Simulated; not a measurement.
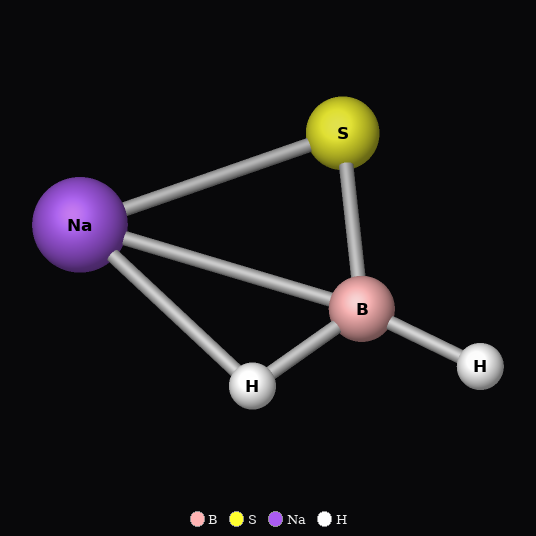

Computed geometry: PBE0-D4/def2-TZVP optimisation. No frequency run is at hand to confirm it as a minimum. Properties computed with RKS PBE0-D4/def2-TZVPP.

What is the HOMO energy (Kohn–Sham orbital)?

−5.64 eV.

Give the LUMO energy (Kohn–Sham orbital) at this level.

−1.58 eV.

The PBE0-D4/def2-TZVPP run behind this (5 atoms in its input) took 1.5 s (wall time) on 2 threads of Arm Neoverse V2. The host was shared, and the program was a development build.
